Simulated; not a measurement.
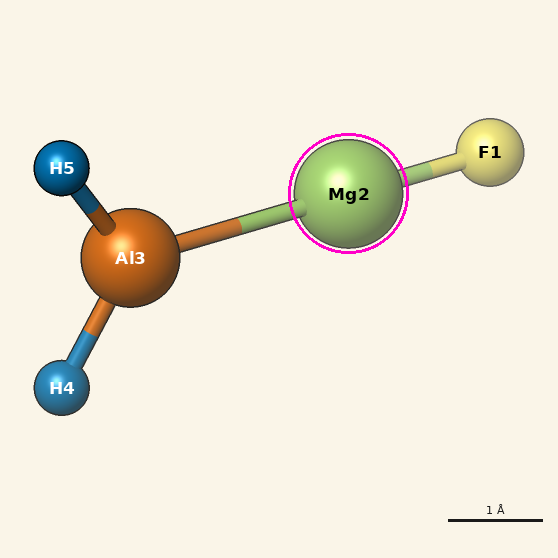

Orthographic view. Atoms fade into the background with distance from the viewer. The computed structure is the end point of a PBE0-D4/def2-TZVP optimisation. No frequency run is at hand to confirm it as a minimum.

> Name the neighbours of the circled atom.

The circled atom is Mg2; it is bonded to F1, Al3.

> Which atom is farthest from the viewer?

F1, 1.5 Å behind the mean position.

> Which atom is nearest the viewer?

H5, 1.5 Å in front of the mean position.

Timing: the PBE0-D4/def2-TZVP relaxation behind this (5 atoms in its input) took 11 s on 2 threads of Arm Neoverse V1. The host was shared with other jobs. The program was a development build.
